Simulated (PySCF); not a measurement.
# C₆H₈O₅: magnetic properties

Wanted: magnetic properties for C₆H₈O₅ (`C[C@@H]1OC(=O)O[C@@]1(C)OC=O`).

Programs: PySCF 2.14.0, with routines of our own; each step states its level. All values are computed. Atoms count from 0.

## 1. The starting structure

19 atoms, charge 0, multiplicity 1; geometry from: GFN2-xTB.

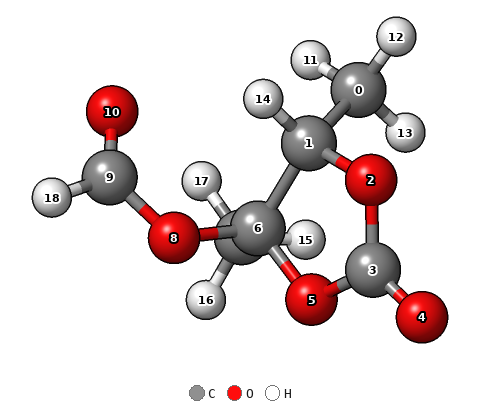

The starting geometry (carbon grey, oxygen red, hydrogen white).

## 2. Magnetic properties: GIAO CAM-B3LYP/pcSseg-1

Job settings and geometry (Å):

```
{"job": {"kind": "mag", "xc": "CAM-B3LYP", "basis": "pcSseg-1", "isotopologues": 0}, "charge": 0, "multiplicity": 1}
C      1.764836    -0.407993    -0.811310
C      0.782789     0.585107    -0.209471
O      1.391191     1.288683     0.866520
C      0.816443     0.975601     2.030883
O      1.167954     1.358104     3.092228
O     -0.226115     0.128416     1.831141
C     -0.478637    -0.032876     0.463320
C     -0.795267    -1.487592     0.157957
O     -1.629765     0.797581     0.200681
C     -2.085421     0.912851    -1.035439
O     -1.634121     0.411929    -2.021659
H      1.307355    -0.915940    -1.654159
H      2.637577     0.138723    -1.158117
H      2.086882    -1.134442    -0.069803
H      0.490246     1.321096    -0.964683
H      0.020550    -2.121965     0.488667
H     -1.694055    -1.760198     0.706063
H     -0.963415    -1.618613    -0.906653
H     -2.968831     1.570777    -1.013627
```

Level: GIAO CAM-B3LYP/pcSseg-1 magnetisability, rotational g tensor and spin-rotation constants, non-relativistic, gas phase.

Started as:

```sh
OMP_NUM_THREADS=1 python excited_run.py task.json out
```

One launch serves the whole session: the jobs run in the order shown.

The program printed:

```text
coarse grid: 16912 points
cycle   1  E = -608.7715620755  dE =  2.616e+00  |g| = 1.470e+00  |ddm| = 3.911e+00
cycle   2  E = -608.3566158709  dE =  4.149e-01  |g| = 2.174e+00  |ddm| = 2.045e+00
cycle   3  E = -609.1551537344  dE = -7.985e-01  |g| = 2.787e-01  |ddm| = 1.312e+00
cycle   4  E = -609.1669933337  dE = -1.184e-02  |g| = 1.034e-01  |ddm| = 2.023e-01
cycle   5  E = -609.1686951328  dE = -1.702e-03  |g| = 1.739e-02  |ddm| = 5.626e-02
cycle   6  E = -609.1687469033  dE = -5.177e-05  |g| = 8.795e-03  |ddm| = 1.552e-02
cycle   7  E = -609.1687603171  dE = -1.341e-05  |g| = 3.086e-03  |ddm| = 6.760e-03
cycle   8  E = -609.1687621019  dE = -1.785e-06  |g| = 8.938e-04  |ddm| = 2.294e-03
final grid: 166264 points
cycle   9  E = -609.3111769602  dE = -4.738e-05  |g| = 6.080e-03  |ddm| = 2.000e-02
cycle  10  E = -609.3111751311  dE =  1.829e-06  |g| = 7.078e-03  |ddm| = 8.051e-03
cycle  11  E = -609.3111840886  dE = -8.958e-06  |g| = 8.132e-04  |ddm| = 4.188e-03
cycle  12  E = -609.3111841890  dE = -1.004e-07  |g| = 3.584e-04  |ddm| = 5.932e-04
cycle  13  E = -609.3111842098  dE = -2.079e-08  |g| = 1.309e-04  |ddm| = 3.108e-04
cycle  14  E = -609.3111842131  dE = -3.316e-09  |g| = 2.303e-05  |ddm| = 8.653e-05
cycle  15  E = -609.3111842132  dE = -1.351e-10  |g| = 8.066e-06  |ddm| = 2.781e-05
converged SCF energy = -609.3111842132

Magnetisability tensor (1e-30 J/T^2)
    -1414.31       15.45      -36.81
       15.45    -1473.72       -0.62
      -36.81       -0.62    -1328.15
isotropic -1405.39   principal values   -1478.00  -1423.84  -1314.34
isotropic susceptibility -84.635 1e-6 cm^3/mol

Inertial axes            a          b          c
rot. const./GHz      1.9080     0.8993     0.7966
chi total           -84.096    -82.352    -87.456
chi diamagnetic    -767.677  -1385.946  -1559.685
chi paramagnetic    683.581   1303.594   1472.229
quadrupole/D A      -19.632      9.174     10.458
g nuclear            0.5914     0.5328     0.5367
g electronic        -0.6127    -0.5507    -0.5510
g total             -0.0214    -0.0180    -0.0143

Spin-rotation constants (kHz, H = +C I.J)
atom  isotope        aa         bb         cc
 11     1H       -0.006     -0.084     -0.088
 12     1H       -0.201     -0.033     -0.047
 13     1H       -0.146     -0.095     -0.024
 14     1H       -0.114     -0.086      0.007
 15     1H       -0.139     -0.069     -0.047
 16     1H       -0.222     -0.020     -0.050
 17     1H       -0.013     -0.073     -0.079
 18     1H       -0.120      0.012     -0.040
  0    13C*       0.269      0.130      0.121
  1    13C*       0.401      0.241      0.203
  2    17O*      -0.539     -0.116     -0.131
  3    13C*       0.505      0.347      0.331
  4    17O*      -0.753     -0.248     -0.196
  5    17O*      -0.474     -0.190     -0.154
  6    13C*       0.537      0.265      0.226
  7    13C*       0.282      0.143      0.113
  8    17O*      -0.444     -0.335     -0.177
  9    13C*       0.870      0.295      0.258
 10    17O*      -1.063     -0.483     -0.148
* in the singly substituted isotopologue
```

Wall time 65 s (1 thread of Intel Xeon 6975P-C, shared host); peak memory 1.3 GiB.

From this job:

```tsv
quantity	value
magnetisability	-1405·10⁻³⁰ J/T²
molar susceptibility	-84.6·10⁻⁶ cm³/mol
rotational g (a, b, c)	-0.0214, -0.0180, -0.0143
```

## 3. Magnetic properties: GIAO LDA/6-31G* in acetone

The job, as its differences from that of step 2:

```diff
@@ -1,2 +1,2 @@
-{"job": {"kind": "mag", "xc": "CAM-B3LYP", "basis": "pcSseg-1", "isotopologues": 0}, "charge": 0, "multiplicity": 1}
+{"job": {"kind": "mag", "xc": "LDA", "basis": "6-31G*", "solvent": "acetone"}, "charge": 0, "multiplicity": 1}
 C      1.764836    -0.407993    -0.811310
```

Level: GIAO LDA/6-31G* magnetisability, non-relativistic, IEF-PCM acetone.

The program printed:

```text
coarse grid: 16912 points
cycle   1  E = -604.4948253136  dE =  2.067e+00  |g| = 1.438e+00  |ddm| = 4.533e+00
cycle   2  E = -602.9769310406  dE =  1.518e+00  |g| = 3.091e+00  |ddm| = 3.400e+00
cycle   3  E = -604.7949808836  dE = -1.818e+00  |g| = 6.745e-01  |ddm| = 2.759e+00
cycle   4  E = -604.8837649372  dE = -8.878e-02  |g| = 1.798e-01  |ddm| = 6.354e-01
cycle   5  E = -604.8881317089  dE = -4.367e-03  |g| = 8.983e-02  |ddm| = 1.717e-01
cycle   6  E = -604.8895856430  dE = -1.454e-03  |g| = 3.546e-02  |ddm| = 8.491e-02
cycle   7  E = -604.8898127902  dE = -2.271e-04  |g| = 1.051e-02  |ddm| = 3.150e-02
cycle   8  E = -604.8898329662  dE = -2.018e-05  |g| = 3.097e-03  |ddm| = 9.053e-03
cycle   9  E = -604.8898348419  dE = -1.876e-06  |g| = 8.691e-04  |ddm| = 2.834e-03
final grid: 166264 points
cycle  10  E = -604.8170728939  dE = -5.400e-05  |g| = 6.911e-03  |ddm| = 3.502e-02
cycle  11  E = -604.8170564904  dE =  1.640e-05  |g| = 1.082e-02  |ddm| = 1.555e-02
cycle  12  E = -604.8170842647  dE = -2.777e-05  |g| = 1.734e-03  |ddm| = 1.004e-02
cycle  13  E = -604.8170847969  dE = -5.322e-07  |g| = 5.323e-04  |ddm| = 1.579e-03
cycle  14  E = -604.8170848490  dE = -5.210e-08  |g| = 1.518e-04  |ddm| = 5.054e-04
cycle  15  E = -604.8170848529  dE = -3.907e-09  |g| = 5.502e-05  |ddm| = 1.385e-04
cycle  16  E = -604.8170848534  dE = -5.289e-10  |g| = 1.597e-05  |ddm| = 5.086e-05
converged SCF energy = -604.8170848534

Magnetisability tensor (1e-30 J/T^2)
    -1394.60        8.76      -31.04
        8.76    -1445.53        4.81
      -31.04        4.81    -1294.32
isotropic -1378.15   principal values   -1447.71  -1401.29  -1285.46
isotropic susceptibility -82.994 1e-6 cm^3/mol

Inertial axes            a          b          c
rot. const./GHz      1.9080     0.8993     0.7966
chi total           -82.058    -80.881    -86.044
chi diamagnetic    -763.487  -1383.074  -1556.402
chi paramagnetic    681.430   1302.193   1470.358
quadrupole/D A      -20.892     10.153     10.739
```

Run time: 17 s. Hardware: 1 thread of Intel Xeon 6975P-C, shared host; peak memory 0.84 GiB.

In short:

```tsv
quantity	value
magnetisability	-1378·10⁻³⁰ J/T²
molar susceptibility	-83.0·10⁻⁶ cm³/mol
```

## 4. Magnetic properties: GIAO B3LYP/cc-pVDZ

The job, as its differences from that of step 3:

```diff
@@ -1,2 +1,2 @@
-{"job": {"kind": "mag", "xc": "LDA", "basis": "6-31G*", "solvent": "acetone"}, "charge": 0, "multiplicity": 1}
+{"job": {"kind": "mag", "xc": "B3LYP", "basis": "cc-pVDZ", "scf": {"damp": 0.9, "aux": "sto-3g", "max_cycle": 100}}, "charge": 0, "multiplicity": 1}
 C      1.764836    -0.407993    -0.811310
```

Method: GIAO B3LYP/cc-pVDZ magnetisability, rotational g tensor and spin-rotation constants, non-relativistic, gas phase.

The program printed:

```text
damping 0.90 in the first 6 cycles
final grid: 166264 points
cycle   1  E = -616.7091559321  dE =  1.858e+00  |g| = 1.108e+00  |ddm| = 8.815e+00
cycle   2  E = -616.8143831223  dE = -1.052e-01  |g| = 8.621e-01  |ddm| = 3.372e-01
cycle   3  E = -616.8779454579  dE = -6.356e-02  |g| = 6.730e-01  |ddm| = 2.690e-01
cycle   4  E = -616.9160605672  dE = -3.812e-02  |g| = 5.302e-01  |ddm| = 2.155e-01
cycle   5  E = -616.9390917641  dE = -2.303e-02  |g| = 4.239e-01  |ddm| = 1.747e-01
cycle   6  E = -616.9290744583  dE =  1.002e-02  |g| = 5.373e-01  |ddm| = 1.457e+00
cycle   7  E = -616.8489441783  dE =  8.013e-02  |g| = 8.206e-01  |ddm| = 1.603e+00
cycle   8  E = -616.9868869917  dE = -1.379e-01  |g| = 7.359e-02  |ddm| = 9.743e-01
cycle   9  E = -616.9878567750  dE = -9.698e-04  |g| = 2.197e-02  |ddm| = 1.053e-01
cycle  10  E = -616.9879542058  dE = -9.743e-05  |g| = 7.104e-03  |ddm| = 3.627e-02
cycle  11  E = -616.9879625747  dE = -8.369e-06  |g| = 3.592e-03  |ddm| = 1.234e-02
cycle  12  E = -616.9879651696  dE = -2.595e-06  |g| = 6.928e-04  |ddm| = 4.762e-03
cycle  13  E = -616.9879652737  dE = -1.041e-07  |g| = 1.862e-04  |ddm| = 1.210e-03
cycle  14  E = -616.9879652809  dE = -7.247e-09  |g| = 8.245e-05  |ddm| = 3.534e-04
cycle  15  E = -616.9879652823  dE = -1.362e-09  |g| = 2.948e-05  |ddm| = 1.270e-04
cycle  16  E = -616.9879652825  dE = -1.917e-10  |g| = 8.862e-06  |ddm| = 5.058e-05
converged SCF energy = -616.9879652825

Magnetisability tensor (1e-30 J/T^2)
    -1313.18       14.32      -25.95
       14.32    -1353.49        8.21
      -25.95        8.21    -1266.87
isotropic -1311.18   principal values   -1360.97  -1317.35  -1255.22
isotropic susceptibility -78.961 1e-6 cm^3/mol

Inertial axes            a          b          c
rot. const./GHz      1.9080     0.8993     0.7966
chi total           -78.656    -77.282    -80.946
chi diamagnetic    -765.801  -1380.531  -1554.187
chi paramagnetic    687.145   1303.249   1473.241
quadrupole/D A      -15.579      7.218      8.360
g nuclear            0.5914     0.5328     0.5367
g electronic        -0.6159    -0.5506    -0.5514
g total             -0.0246    -0.0178    -0.0147

Spin-rotation constants (kHz, H = +C I.J)
atom  isotope        aa         bb         cc
 11     1H        0.015     -0.089     -0.097
 12     1H       -0.220     -0.032     -0.045
 13     1H       -0.149     -0.101     -0.021
 14     1H       -0.134     -0.096      0.006
 15     1H       -0.143     -0.071     -0.046
 16     1H       -0.240     -0.013     -0.054
 17     1H        0.005     -0.081     -0.087
 18     1H       -0.123      0.007     -0.045
  0    13C*       0.248      0.132      0.111
  1    13C*       0.322      0.186      0.162
  2    17O*      -0.449     -0.112     -0.102
  3    13C*       0.394      0.259      0.244
  4    17O*      -0.652     -0.197     -0.150
  5    17O*      -0.414     -0.148     -0.129
  6    13C*       0.422      0.201      0.182
  7    13C*       0.258      0.123      0.114
  8    17O*      -0.320     -0.233     -0.140
  9    13C*       0.566      0.200      0.190
 10    17O*      -0.730     -0.355     -0.111
* in the singly substituted isotopologue
```

Wall time 32 s (1 thread of Intel Xeon 6975P-C, shared host); peak memory 0.68 GiB.

A normal end doesn't make this result sound: the fitting basis sto-3g is not made for Coulomb and exchange fitting here.

## 5. Results

```
                                                quantity                               value
       magnetisability (step 2, GIAO CAM-B3LYP/pcSseg-1)                    -1405·10⁻³⁰ J/T²
  molar susceptibility (step 2, GIAO CAM-B3LYP/pcSseg-1)                  -84.6·10⁻⁶ cm³/mol
rotational g (a, b, c) (step 2, GIAO CAM-B3LYP/pcSseg-1)           -0.0214, -0.0180, -0.0143
                                                    runs  0 failed, 1 ended on unsound input
```

What this shows: The values above hold for this geometry and these levels alone. Vibrational averaging and real surroundings are missing from these values.
